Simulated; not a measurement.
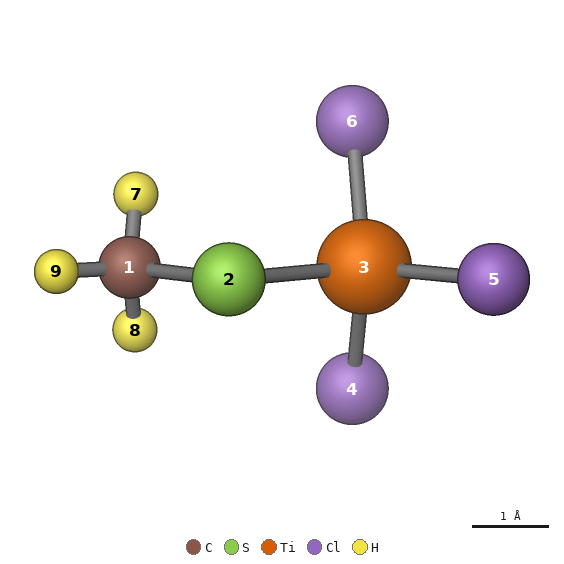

The view is orthographic, and the bar gives the scale. Charge 0, singlet. Computed geometry: PBE-D4/def2-SVP optimisation. No frequency run is at hand to confirm it as a minimum.

Write Cartesian coordinates in Å in the frame of the picture: x to the right, y up, z towards the viewer, origin at the mean of the atomic positions.

```xyz
9
CH3Cl3STi
C   -1.60  -0.01   0.10
S   -0.28  -0.17   1.37
Ti   1.52   0.00   0.03
Cl   1.36  -1.62  -1.44
Cl   3.24  -0.17   1.35
Cl   1.36   1.93  -0.99
H   -1.51   0.96  -0.42
H   -1.53  -0.84  -0.63
H   -2.57  -0.07   0.63
```

Run time: a run of the calculation behind this (9 atoms in its input) needed 7.5 s of wall time on 8 threads of Arm Neoverse V2. The host was shared with other jobs. The program was a development build.
